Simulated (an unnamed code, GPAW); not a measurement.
# How NaTaS2 (model structure) absorbs and reflects light

Aim: the dielectric function of NaTaS2 (model structure), and the optical constants that follow from it. The cell was made here by substitution or stacking, whether or not such a phase is known. It was built so: All Li replaced by Na and V replaced by Ta in the P-3m1 structure of LiVS2. The cell is first relaxed with the unnamed code.

Program: GPAW 26.7.0. Level of theory: DFT, LDA, plane-wave PAW (GPAW data sets), scalar-relativistic, RPA, optical limit. Results are calculated unless marked as measured.

## 1. Set-up

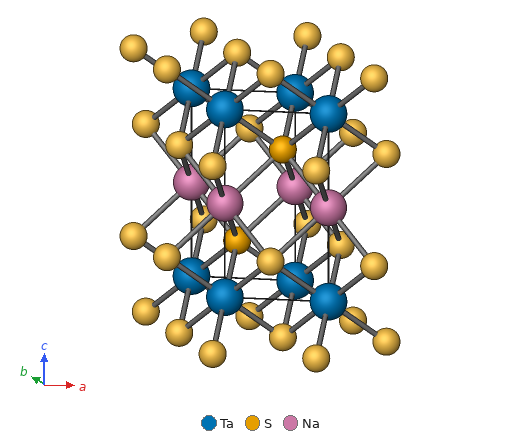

The starting structure, seen slightly off an axis (tantalum blue, sulfur orange, sodium pink). Some periodic images of atoms are drawn too.

## 2. Relaxation

Spectra hang on bond lengths, so the cell is first brought to its minimum.

This step: DFT, LDA, plane-wave PAW, default files, scalar-relativistic, relaxation (unnamed code).

Input file input.yaml:

```yaml
crystal:
  lattice:
    - [3.72108381, 0.0, 0.0]
    - [-1.8605419, 3.22255311, 0.0]
    - [0.0, 0.0, 6.75691049]
  atoms:
    - { symbol: Ta, position: [0.0, 0.0, 0.0] }
    - { symbol: S, position: [0.66666667, 0.33333333, 0.765] }
    - { symbol: S, position: [0.33333333, 0.66666667, 0.235] }
    - { symbol: Na, position: [0.0, 0.0, 0.5] }
kpoints:
  mp_grid: { grid: [7, 7, 4] }
scf:
  occupations: { method: fermi_dirac, width: 0.05 }
hamiltonian:
  xc: lda
output:
  forces: true
  stress: true
  write_density: true
  write_potential: true
  elf: true
  volumetric_format: npy
relax:
  f_tol: 0.02
  max_steps: 50
  cell: {}
```

The run is started by

```
> dft run input.yaml --threads 1 --pin off --max-ram 4096MiB --backend cpu --events-out ev --progress --plain --runs-dir out
```

Numbers of over 12 decimals in the logs are rounded to 6 here.

The program printed:

```text
Engine: dft, aarch64-unknown-linux-gnu
Pseudopotentials: kind: paw
Pseudopotential: Ta, paw, valence charge 13, recommended cutoff 420 eV (normal), Ta.paw
Pseudopotential: S, paw, valence charge 6, recommended cutoff 420 eV (normal), S.paw
Pseudopotential: Na, paw, valence charge 9, recommended cutoff 420 eV (normal), Na.paw
Functional definition: SPW92
  exchange = slater_x
  correlation = pw_c
Crystal: 4 atoms, lattice volume = 81.025 Å³
Basis set: ecut = 420 eV, 1583 PW (Γ)
Bands: 21, of which v1, the nominal top of the filled ones, is band 17 counted from 1 (16 counted from 0)
Symmetry: 12 space group operations
Space group: P-3m1 (ITA 164), of the structure as read, at distance tolerance 4.3e-5 Å
k-points: 28 of 196
Non-local potential: Ta, projectors of the file, l = 0: 3, l = 1: 2, l = 2: 2, l = 3: 1
Non-local potential: S, projectors of the file, l = 0: 2, l = 1: 2, l = 2: 2
Non-local potential: Na, projectors of the file, l = 0: 3, l = 1: 2, l = 2: 1
PAW form: soft (Blöchl's): semilocal exchange-correlation on the pseudo side does not see the compensation charge
PAW frozen core: Ta, regenerated for the run's functional, and the local potential with it (the file was generated under x = pbe(κ = 0.804, μ = 0.219515), c = pbe(β = 0.066725))
PAW frozen core: S, regenerated for the run's functional, and the local potential with it (the file was generated under x = pbe(κ = 0.804, μ = 0.219515), c = pbe(β = 0.066725))
PAW frozen core: Na, regenerated for the run's functional, and the local potential with it (the file was generated under x = pbe(κ = 0.804, μ = 0.219515), c = pbe(β = 0.066725))
PAW one-centre angular grid: Ta, 590 points (default); XC on 64 Gauss nodes
PAW one-centre angular grid: S, 110 points (default); XC on 64 Gauss nodes
PAW one-centre angular grid: Na, 110 points (default); XC on 64 Gauss nodes
Initial density: superposition of atomic densities (neutral atoms: chi_scale 0, normalization atom), corrected by the library's trained network
Initial wavefunctions: pseudopotential atomic-orbital guess
Functional: x = slater, c = lda
SCF iter   1: F=—  HF=-12891.760179 eV  |F-HF|=—  |Δ(HF+E_count)|=         —  Δρ=7.51e-3  dr2=5.91e-2  ethr=1.77e-3  ⟨swp⟩=5.4  Hψ=2882  notcnv=0
preconditioner: auto → LDOS  [metal: Δε(μ)=0.023 eV  Ē_g=7.390 eV  σ=0.050 eV  W_gap=0.11  n_scr=22 (ndim 8)  ℏωp=17.5 eV  f_vac=0.012  D(μ)=1.58/eV (n_scr^D=4)  β→1.0]
SCF iter   2: F=—  HF=-12891.749071 eV  |F-HF|=—  |Δ(HF+E_count)|=   1.11e-2  Δρ=3.95e-3  dr2=7.71e-3  ethr=1.74e-4  ⟨swp⟩=2.0  Hψ=1372  notcnv=0
preconditioner: auto → Kerker (q_TF=auto, 2.361 Å⁻¹)  [metal: Δε(μ)=0.020 eV  Ē_g=7.476 eV  σ=0.050 eV  W_gap=0.10  n_scr=22 (ndim 8)  ℏωp=17.5 eV  f_vac=0.005  D(μ)=1.52/eV (n_scr^D=2)  β→0.5]
SCF iter   3: F=—  HF=-12891.744995 eV  |F-HF|=—  |Δ(HF+E_count)|=   4.08e-3  Δρ=9.78e-4  dr2=6.39e-4  ethr=2.27e-5  ⟨swp⟩=2.1  Hψ=847  notcnv=0
SCF iter   4: F=—  HF=-12891.744867 eV  |F-HF|=—  |Δ(HF+E_count)|=   1.28e-4  Δρ=2.99e-4  dr2=1.59e-4  ethr=1.88e-6  ⟨swp⟩=1.0  Hψ=588  notcnv=0
SCF iter   5: F=—  HF=-12891.744834 eV  |F-HF|=—  |Δ(HF+E_count)|=   3.31e-5  Δρ=8.54e-5  dr2=3.59e-5  ethr=4.68e-7  ⟨swp⟩=2.1  Hψ=768  notcnv=0
SCF iter   6: F=—  HF=-12891.744826 eV  |F-HF|=—  |Δ(HF+E_count)|=   7.71e-6  Δρ=2.65e-5  dr2=9.18e-7  ethr=1.06e-7  ⟨swp⟩=2.0  Hψ=781  notcnv=0
SCF iter   7: F=-12891.744826 eV  HF=-12891.744826 eV  |F-HF|=7.40e-10  |Δ(HF+E_count)|=   1.45e-7  Δρ=5.43e-6  dr2=2.88e-8  ethr=2.94e-10  ⟨swp⟩=6.8  Hψ=3887  notcnv=0
SCF 1 converged in 7 iterations: F = -12891.744826 eV  dr2 = 2.88e-8
  greatest PAW one-centre occupation: 1.000 electrons in one spin orbital (limit 2), on the Ta atom at site 0 (counted from 0), in its partial waves of l = 0
relax step   1: F+E_penalty+E_count = -12891.74482589 eV  Δ(F+E_penalty+E_count) = +0.000e0 eV  max|allowed force component| = 1.986e0 eV/Å  Δτ_max = 0.0000 Å  P = -15.780 GPa  Ω = 81.025 Å³  (7 SCF iters, dr2 threshold 1.00e-7 eV, accepted)
Crystal: 4 atoms, lattice volume = 71.704 Å³
Basis set: ecut = 420 eV, 1361 PW (Γ)
Initial density: handed on by an earlier stage of this run
Initial wavefunctions: those handed on with the density
iter 1 solved again at ethr=3.24e-4 eV; its pass at ethr=3.10e-3 eV (dr2=1.10e-1 eV) is discarded
SCF iter   1: F=—  HF=-12892.655591 eV  |F-HF|=—  |Δ(HF+E_count)|=         —  Δρ=9.79e-3  dr2=1.07e-1  ethr=3.24e-4  ⟨swp⟩=1.0  Hψ=3268  notcnv=0
preconditioner: auto → Resta (q_TF=auto, 2.409 Å⁻¹)  ε∞=5.9  [insulator: Δε(μ)=0.131 eV  Ē_g=8.388 eV  σ=0.050 eV  W_gap=0.53  n_scr=22 (ndim 8)  ℏωp=18.6 eV  f_vac=0.001  D(μ)=2.15/eV (n_scr^D=22)  ε∞_Penn≈5.9]
SCF iter   2: F=—  HF=-12892.633046 eV  |F-HF|=—  |Δ(HF+E_count)|=   2.25e-2  Δρ=4.55e-3  dr2=1.64e-2  ethr=3.16e-4  ⟨swp⟩=2.5  Hψ=772  notcnv=0
SCF iter   3: F=—  HF=-12892.628277 eV  |F-HF|=—  |Δ(HF+E_count)|=   4.77e-3  Δρ=1.57e-3  dr2=2.43e-3  ethr=4.82e-5  ⟨swp⟩=2.0  Hψ=747  notcnv=0
SCF iter   4: F=—  HF=-12892.627689 eV  |F-HF|=—  |Δ(HF+E_count)|=   5.87e-4  Δρ=3.84e-4  dr2=1.55e-4  ethr=7.14e-6  ⟨swp⟩=2.1  Hψ=767  notcnv=0
SCF iter   5: F=—  HF=-12892.627684 eV  |F-HF|=—  |Δ(HF+E_count)|=   5.20e-6  Δρ=9.01e-5  dr2=5.39e-6  ethr=4.56e-7  ⟨swp⟩=2.6  Hψ=905  notcnv=0
SCF iter   6: F=-12892.627684 eV  HF=-12892.627685 eV  |F-HF|=3.21e-7  |Δ(HF+E_count)|=   7.59e-7  Δρ=2.67e-5  dr2=3.54e-7  ethr=1.18e-9  ⟨swp⟩=8.0  Hψ=4044  notcnv=0
SCF 2 converged in 6 iterations: F = -12892.627684 eV  dr2 = 3.54e-7
relax step   2: F+E_penalty+E_count = -12892.62768446 eV  Δ(F+E_penalty+E_count) = -8.829e-1 eV  max|allowed force component| = 6.793e-1 eV/Å  Δτ_max = 0.1606 Å  P = -1.408 GPa  Ω = 71.704 Å³  energy of the carried Pulay correction = +9.146e-4 eV  (6 SCF iters, dr2 threshold 4.00e-7 eV, accepted)
Crystal: 4 atoms, lattice volume = 67.612 Å³
Basis set: ecut = 420 eV, 1331 PW (Γ)
iter 1 solved again at ethr=1.50e-4 eV; its pass at ethr=3.10e-3 eV (dr2=5.09e-2 eV) is discarded
SCF iter   1: F=—  HF=-12892.883510 eV  |F-HF|=—  |Δ(HF+E_count)|=         —  Δρ=6.29e-3  dr2=5.18e-2  ethr=1.50e-4  ⟨swp⟩=1.0  Hψ=3801  notcnv=0
preconditioner: auto → Kerker (q_TF=auto, 2.433 Å⁻¹)  [metal: Δε(μ)=0.041 eV  Ē_g=8.615 eV  σ=0.050 eV  W_gap=0.20  n_scr=22 (ndim 8)  ℏωp=19.2 eV  f_vac=0.000  D(μ)=1.22/eV (n_scr^D=2)]
SCF iter   2: F=—  HF=-12892.875224 eV  |F-HF|=—  |Δ(HF+E_count)|=   8.29e-3  Δρ=3.52e-3  dr2=1.63e-2  ethr=1.50e-4  ⟨swp⟩=1.1  Hψ=590  notcnv=0
SCF iter   3: F=—  HF=-12892.870985 eV  |F-HF|=—  |Δ(HF+E_count)|=   4.24e-3  Δρ=6.80e-4  dr2=8.64e-4  ethr=4.78e-5  ⟨swp⟩=2.0  Hψ=737  notcnv=0
SCF iter   4: F=—  HF=-12892.870800 eV  |F-HF|=—  |Δ(HF+E_count)|=   1.85e-4  Δρ=2.83e-4  dr2=6.34e-5  ethr=2.54e-6  ⟨swp⟩=2.0  Hψ=767  notcnv=0
SCF iter   5: F=—  HF=-12892.870795 eV  |F-HF|=—  |Δ(HF+E_count)|=   5.84e-6  Δρ=4.84e-5  dr2=1.82e-6  ethr=1.87e-7  ⟨swp⟩=2.1  Hψ=827  notcnv=0
SCF iter   6: F=-12892.870795 eV  HF=-12892.870795 eV  |F-HF|=1.29e-7  |Δ(HF+E_count)|=   1.33e-7  Δρ=1.21e-5  dr2=2.00e-7  ethr=1.18e-9  ⟨swp⟩=8.6  Hψ=4017  notcnv=0
SCF 3 converged in 6 iterations: F = -12892.870795 eV  dr2 = 2.00e-7
relax step   3: F+E_penalty+E_count = -12892.87079452 eV  Δ(F+E_penalty+E_count) = -2.431e-1 eV  max|allowed force component| = 5.648e-2 eV/Å  Δτ_max = 0.0671 Å  P = +0.975 GPa  Ω = 67.612 Å³  energy of the carried Pulay correction = +1.353e-3 eV  (6 SCF iters, dr2 threshold 4.00e-7 eV, accepted)
[...]
relax step   4: F+E_penalty+E_count = -12892.87881738 eV  Δ(F+E_penalty+E_count) = -8.023e-3 eV  max|allowed force component| = 7.800e-2 eV/Å  Δτ_max = 0.0009 Å  P = +0.160 GPa  Ω = 67.920 Å³  energy of the carried Pulay correction = +1.319e-3 eV  (5 SCF iters, dr2 threshold 4.00e-7 eV, accepted)
[...]
relax step   5: F+E_penalty+E_count = -12892.87978852 eV  Δ(F+E_penalty+E_count) = -9.711e-4 eV  max|allowed force component| = 2.295e-2 eV/Å  Δτ_max = 0.0115 Å  P = +0.091 GPa  Ω = 68.281 Å³  energy of the carried Pulay correction = +1.279e-3 eV  (5 SCF iters, dr2 threshold 3.80e-7 eV, accepted)
[...]
relax step   6: F+E_penalty+E_count = -12892.87982016 eV  Δ(F+E_penalty+E_count) = -3.164e-5 eV  max|allowed force component| = 3.224e-3 eV/Å  Δτ_max = 0.0016 Å  P = -0.040 GPa  Ω = 68.309 Å³  energy of the carried Pulay correction = +1.276e-3 eV  (4 SCF iters, dr2 threshold 3.29e-8 eV, accepted)
Initial wavefunctions: pseudopotential atomic-orbital guess (no wavefunctions were taken with the density)
iter 1 solved again at ethr=4.33e-8 eV; its pass at ethr=3.10e-3 eV (dr2=1.47e-5 eV) is discarded
SCF iter   1: F=—  HF=-12892.878992 eV  |F-HF|=—  |Δ(HF+E_count)|=         —  Δρ=1.84e-4  dr2=1.36e-6  ethr=4.33e-8  ⟨swp⟩=3.0  Hψ=4498  notcnv=0
preconditioner: auto → Kerker (q_TF=auto, 2.429 Å⁻¹)  [metal: Δε(μ)=0.074 eV  Ē_g=8.612 eV  σ=0.050 eV  W_gap=0.35  n_scr=22 (ndim 8)  ℏωp=19.1 eV  f_vac=0.000  D(μ)=1.33/eV (n_scr^D=4)]
SCF iter   2: F=—  HF=-12892.879004 eV  |F-HF|=—  |Δ(HF+E_count)|=   1.24e-5  Δρ=9.44e-5  dr2=3.58e-7  ethr=4.01e-9  ⟨swp⟩=1.0  Hψ=588  notcnv=0
SCF iter   3: F=—  HF=-12892.879007 eV  |F-HF|=—  |Δ(HF+E_count)|=   2.52e-6  Δρ=5.83e-6  dr2=5.08e-9  ethr=1.05e-9  ⟨swp⟩=1.0  Hψ=588  notcnv=0
SCF iter   4: F=—  HF=-12892.879007 eV  |F-HF|=—  |Δ(HF+E_count)|=   2.26e-9  Δρ=1.18e-6  dr2=1.23e-9  ethr=1.49e-11  ⟨swp⟩=2.0  Hψ=833  notcnv=0
SCF iter   5: F=—  HF=-12892.879007 eV  |F-HF|=—  |Δ(HF+E_count)|=  1.55e-10  Δρ=3.03e-7  dr2=1.12e-10  ethr=3.61e-12  ⟨swp⟩=2.1  Hψ=763  notcnv=0
SCF iter   6: F=-12892.879007 eV  HF=-12892.879007 eV  |F-HF|=5.46e-12  |Δ(HF+E_count)|=  9.09e-12  Δρ=7.82e-8  dr2=9.96e-12  ethr=1.00e-12  ⟨swp⟩=5.9  Hψ=2529  notcnv=0
SCF 7 converged in 6 iterations: F = -12892.879007 eV  dr2 = 9.96e-12
relax step   7: F+E_penalty+E_count = -12892.87900700 eV  Δ(F+E_penalty+E_count) = +8.132e-4 eV  max|allowed force component| = 3.146e-3 eV/Å  Δτ_max = 0.0000 Å  P = -0.039 GPa  Ω = 68.309 Å³  stress off target by 4.79e-2 GPa  SCF on the basis re-selected at this cell (its energy is not comparable with the rows above)  (6 SCF iters)
basis re-selected at this cell: Δ(F+E_penalty+E_count) = +8.132e-4 eV, ΔP = +0.001 GPa vs the last step (what re-selecting the basis moved, of the pressure what is left beyond the Pulay correction that the steps carried, after the strain that the cell walked since its last selection, with what the two solves' SCF thresholds leave and, on support functions, any second-order correction that the steps lacked; it is no measure of the basis error at this ecutwfc). The dense FFT grid was sized anew with the basis: this SCF ran on 24×24×48 points, the steps before it on 25×25×48, so part of this shift can come from that change (see relax.cell in the input reference). [rest of the remark cut]
SCF converged after 6 iterations
Free energy (F): -12892.879007 eV
Harris-Foulkes:  -12892.879007 eV  (|F-HF|=5.46e-12)
Internal energy: -12892.868404 eV  (E = F + TS)
E sigma→0 (E₀):  -12892.873706 eV
Entropy (-TS):   -0.010603 eV (-2.651 meV/atom)
Fermi energy:    11.196813 eV
--- Per-component energies (eV) ---
  E_band       = -337.591673
  E_kinetic    = 709.098026
  E_local      = -2266.232835  (includes V_loc(G=0)·N_el)
  E_nonlocal   = 195.545345
  E_hartree    = 813.911435
  E_xc         = -451.224463
  E_vxc        = -434.047331  (∫ρ·V_xc dr)
  E_paw        = -9531.509578  (= ΣΔE_a)
  E_vpaw       = -169.777838  (= ΣTr[D̂ρ^β])
  E_aug_tail   = 0.000130  (compensation charges beyond the density's cutoff)
  E_ewald      = -2363.162651
  E_core_change = 0.706188  (= ΣΔE_core)
  E_smearing   = -0.010603  (= −TS)
  E_closure    = 0.000000  (closes the sum)
  Σ components = -12892.879007   (vs F -12892.879007, Δ=0.00e0)
--- Forces (eV/Å), atoms counted from 1 ---
  atom   1  Ta     0.00000000     0.00000000     0.00000000
  atom   2  S     -0.00000000    -0.00000000     0.00314557
  atom   3  S      0.00000000     0.00000000    -0.00314557
  atom   4  Na    -0.00000000    -0.00000000     0.00000000
  max |Σ_I F_I| component: 5.78e-19 eV/Å
--- Stress (GPa, compression-positive) ---
       -0.047934       0.000000       0.000000
        0.000000      -0.047934       0.000000
        0.000000       0.000000      -0.020112
  P = ⅓ Tr σ = -0.0387 GPa (-0.387 kbar)
--- Band table (eV; the first three rows and the last of 28) ---
  k-point 0: bands = [... 13 lower, 7.6528, 9.7033, 9.7033, 9.8862, 11.0181, 11.0181, 13.9530, 14.2614]
  k-point 1: bands = [... 13 lower, 6.9631, 9.6758, 9.6758, 10.5431, 11.0194, 11.0194, 14.1358, 14.3398]
  k-point 2: bands = [... 13 lower, 6.9696, 9.6486, 9.6486, 11.0207, 11.0207, 11.0431, 14.4205, 14.4205]
  k-point 27: bands = [... 13 lower, 6.2056, 6.5021, 6.8750, 11.3053, 11.5752, 13.1653, 14.0061, 15.5223]
--- Relaxed structure (6 steps of the walk, 6 accepted, 1 SCFs on fresh bases) ---
  F+E_penalty+E_count = -12892.87900700 eV   max|allowed force component| = 3.146e-3 eV/Å   (the final SCF, on the basis selected at the relaxed cell)
  cell:  # Å, volume = 68.3091 Å³
    - [3.346108, -2.595851289246062e-9, 0]
    - [-1.673054, 2.897814, 0]
    - [0, 0, 7.044793]
  atoms:
    - { symbol: Ta, position: [0, 0, 0.0] }
    - { symbol: S, position: [0.666667, 0.333333, 0.780433] }
    - { symbol: S, position: [0.333333, 0.666667, 0.219567] }
    - { symbol: Na, position: [0, 0, 0.5] }
```

It took 18 s on 1 thread of Arm Neoverse V2, shared host; peak memory 0.36 GiB.

Relaxation path:

```tsv
step	energy less that of the first step (eV)	largest force component (eV/Å)	pressure (GPa)	volume (Å³)
1	0.0000	1.9860	-15.78	81.02
2	-0.8829	0.6793	-1.41	71.70
3	-1.1260	0.0565	0.97	67.61
4	-1.1340	0.0780	0.16	67.92
5	-1.1350	0.0230	0.09	68.28
6	-1.1350	0.0032	-0.04	68.31
7*	-1.1342	0.0031	-0.04	68.31
```

Relaxation steps marked * repeat the geometry before them on a plane-wave basis chosen anew for their cell, so energy and pressure can jump there.

The run keeps the 12 symmetry operations that it works with, so distortions that break them were not tested.

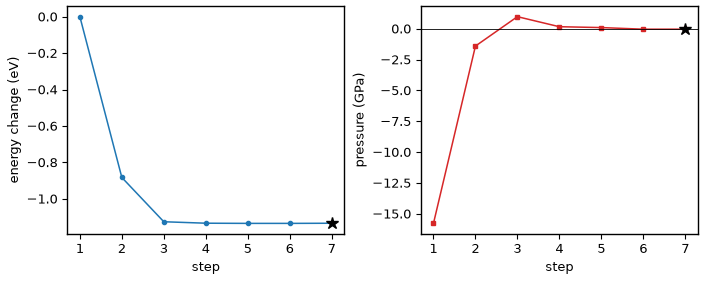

Energy and pressure along the relaxation. Stars mark steps on a basis chosen anew.

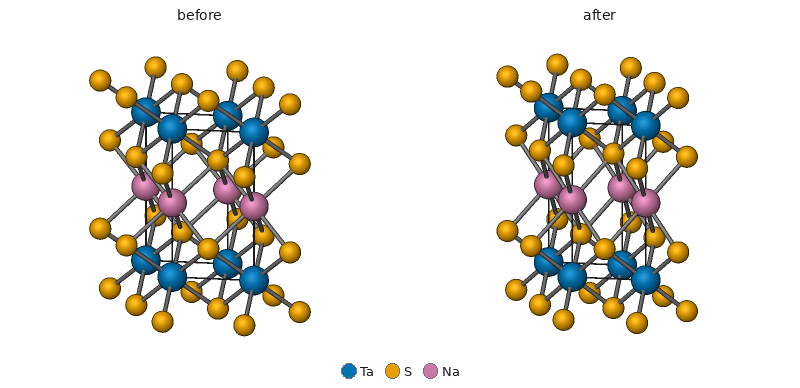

The structure before and after the relaxation, drawn at the same scale.

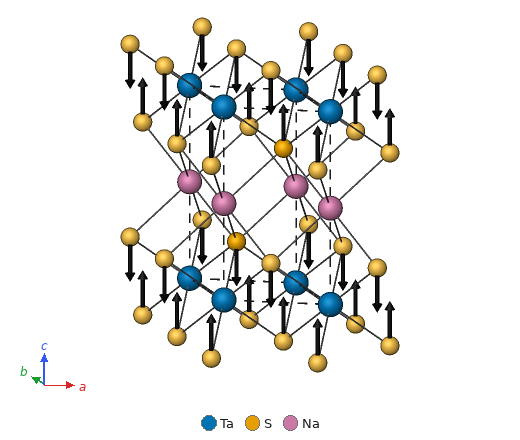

Displacements in the relaxation, exaggerated, measured against the changing cell; the longest in the cell stands for 0.11 Å. Some periodic images of atoms are drawn too.

```tsv
conventional cell, symmetrised	before	after	change
a (Å)	3.721	3.346	-10.1 %
b (Å)	3.721	3.346	-10.1 %
c (Å)	6.757	7.045	+4.3 %
volume (Å³/atom)	20.26	17.08	-15.7 %
```

The atoms that moved most (Å, as changes of fractional coordinates times the final cell):

```tsv
atom	dx	dy	dz	length
S2	0.000	0.000	0.109	0.109
S3	0.000	0.000	-0.109	0.109
```

Final coordinates:

```cif
data_structure
_symmetry_space_group_name_H-M 'P 1'
_symmetry_Int_Tables_number 1
_cell_length_a 3.3461
_cell_length_b 3.3461
_cell_length_c 7.0448
_cell_angle_alpha 90.000
_cell_angle_beta 90.000
_cell_angle_gamma 120.000
_cell_volume 68.31
loop_
_atom_site_label
_atom_site_type_symbol
_atom_site_fract_x
_atom_site_fract_y
_atom_site_fract_z
_atom_site_occupancy
Ta1 Ta 0.00000 0.00000 0.00000 1
S2 S 0.66667 0.33333 0.78043 1
S3 S 0.33333 0.66667 0.21957 1
Na4 Na 0.00000 0.00000 0.50000 1
```

The relaxation ends with a largest force component of 0.0031 eV/Å and a pressure of -0.04 GPa.

(Continued in part 2 of 2.)

[Machine, clock and banner lines and Python warnings are left out of the logs.]

[Logs are printed without paths, hosts, clocks, repeated set-up lines and the standing remarks that a program may print on its own settings, such as how far it seeks lower states.]

[Hosts, paths, dates, database ids (printed as entryN), source tags and the programs' standing remarks are cut or masked in the printed files.]
